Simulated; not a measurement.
**Os: atomic calculation**

System: the neutral osmium atom in the configuration [Xe] 4f14 5d4 6s2 6p2 (open shells shared over both j by 2j + 1).
Method: Dirac Kohn-Sham, PBE, spin-unpolarised, spherical densities, finite nucleus (the in-house radial solver).

The input:
```
Z 76
configuration [Xe] 4f14 5d4 6s2 6p2
relativity Dirac
functional pbe,pbe
spin unpolarised
j_filling average
nucleus finite rms 5.4126 fm
c 137.035999084
```

Energies in input and log are in hartree, lengths in bohr (the nuclear radius in fm).

Output:
```
1s1/2   1   2.0000       -2710.05797882
2s1/2   1   2.0000        -471.95031429
2p1/2   1   2.0000        -451.96964337
2p3/2   1   4.0000        -395.70187805
3s1/2   1   2.0000        -110.08126460
3p1/2   1   2.0000        -101.11996481
3p3/2   1   4.0000         -88.84929915
3d3/2   1   4.0000         -73.80294614
3d5/2   1   6.0000         -71.14474875
4s1/2   1   2.0000         -23.49499973
4p1/2   1   2.0000         -19.72995502
4p3/2   1   4.0000         -16.84808539
4d3/2   1   4.0000         -10.66226430
4d5/2   1   6.0000         -10.12844533
4f5/2   1   6.0000          -2.29987018
4f7/2   1   8.0000          -2.19665946
5s1/2   1   2.0000          -3.68093813
5p1/2   1   2.0000          -2.51106428
5p3/2   1   4.0000          -2.05105692
5d3/2   1   1.6000          -0.50134663
5d5/2   1   2.4000          -0.45535161
6s1/2   1   2.0000          -0.35967018
6p1/2   1   0.6667          -0.15046017
6p3/2   1   1.3333          -0.11421656
Etot -17278.083946180348
Ekin 19602.82626054455
Encl -43260.87431315813
Eh 6720.341560753177
Exc -340.37745431994523
err 5.03583231008478e-09
it 14
```

Orbitals:

```
orbital  occupation  energy (eV)  ⟨r⟩ (bohr)  outer maximum (bohr)
     1s           2     −73744.4     0.01774                0.0110
     2s           2     −12842.4     0.07427                0.0636
  2p1/2           2     −12298.7     0.06130                0.0471
  2p3/2           4     −10767.6     0.06950                0.0542
     3s           2      −2995.5      0.1934                 0.179
  3p1/2           2      −2751.6      0.1835                 0.167
  3p3/2           4      −2417.7      0.1986                 0.182
  3d3/2           4      −2008.3      0.1734                 0.142
  3d5/2           6      −1935.9      0.1781                 0.146
     4s           2     −639.332      0.4318                 0.405
  4p1/2           2     −536.879      0.4357                 0.404
  4p3/2           4     −458.460      0.4693                 0.434
  4d3/2           4     −290.135      0.4825                 0.429
  4d5/2           6     −275.609      0.4938                 0.439
     5s           2     −100.163       1.002                 0.914
  5p1/2           2      −68.330       1.090                 0.972
  4f5/2           6      −62.583      0.5516                 0.403
  4f7/2           8      −59.774      0.5597                 0.408
  5p3/2           4      −55.812       1.185                  1.05
  5d3/2         1.6      −13.642       1.617                  1.29
  5d5/2         2.4      −12.391       1.673                  1.33
     6s           2       −9.787       2.695                  2.33
  6p1/2       0.667       −4.094       3.452                  2.83
  6p3/2       1.333       −3.108       3.861                  3.14
```

Slater integrals of the outer shells (hartree):

| integral | value |
| --- | --- |
| F0(6p3/2,6p3/2) | 0.2345 |
| F2(6p3/2,6p3/2) | 0.1240 |
| F0(6p3/2,6p1/2) | 0.2470 |
| F2(6p3/2,6p1/2) | 0.1296 |
| G0(6p3/2,6p1/2) | 0.2407 |
| G2(6p3/2,6p1/2) | 0.1279 |
| F0(6p3/2,6s1/2) | 0.2699 |
| G1(6p3/2,6s1/2) | 0.1512 |

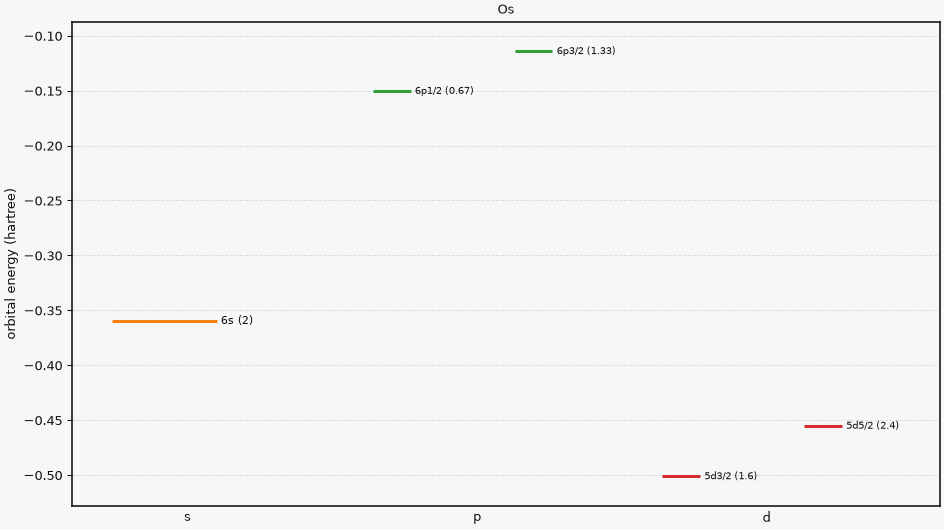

*The outer levels are drawn by angular momentum (occupations in brackets, the lower j at the left of each column).*

The highest occupied level is 6p3/2 at −0.114 hartree. From the top down the occupied levels run 6p3/2 (−0.114 hartree), 6p1/2 (−0.150 hartree), 6s (−0.360 hartree), 5d5/2 (−0.455 hartree), 5d3/2 (−0.501 hartree). Spin-orbit splittings: 6p 0.0362 hartree, 5d 0.0460 hartree. The open 5d shell lies under a filled one.

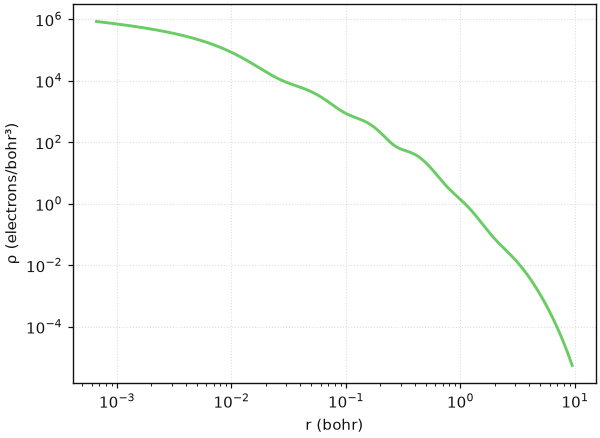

*The electron density ρ(r) on a logarithmic scale.*

The density falls from 850000 electrons/bohr³ at the inner end (r = 0.00066 bohr) to 0.001 at r = 5.07 bohr, a common measure of the size of an atom or ion. The highest occupied orbital, 6p3/2 (⟨r⟩ = 3.86 bohr, −3.11 eV), is also the most diffuse and sets the fall-off far out: over the last part drawn ln ρ falls by 1.2 per bohr, against 2√(−2ε) = 0.96 for the pure exponential. The steps in the slope mark the shells; the radial density has its minima at 0.023, 0.098 and 0.28 bohr.

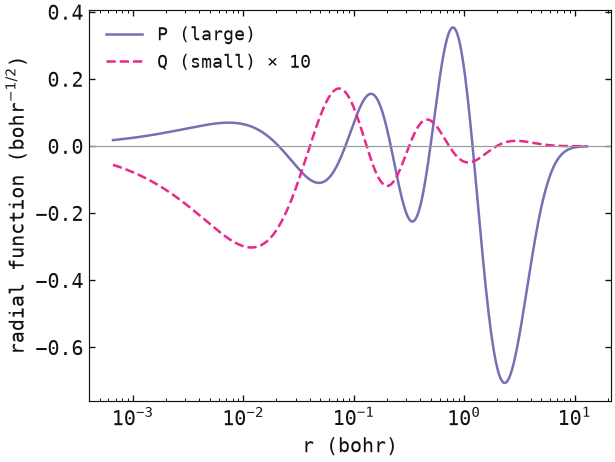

*The large and small radial components of one occupied spinor.*

It is 6s1/2. The spinor has κ = −1: the large component has l = 0 and 5 radial nodes (r = 0.0210, 0.0840, 0.217, 0.495 and 1.19 bohr), the small one has l = 1. The small component carries 0.0072 % of the norm; ⟨r⟩ = 2.70 bohr and the eigenvalue is −9.79 eV. The nodes of P give n − l − 1 and its extent picks the shell; Q has as many nodes as P for κ < 0 and one more for κ > 0.

Key numbers:

- outcome: converged
- total energy: −17278.0839 hartree
- kinetic energy: 19602.8263 hartree
- electron–nucleus energy: −43260.8743 hartree
- Hartree energy: 6720.3416 hartree
- exchange–correlation energy: −340.377454 hartree
- radius at density 0.001 e/bohr³: 5.07 bohr
- SCF iterations: 14
- hardware: 1 CPU thread, shared host

The run behind this took 0.17 s on one thread (processor not recorded).
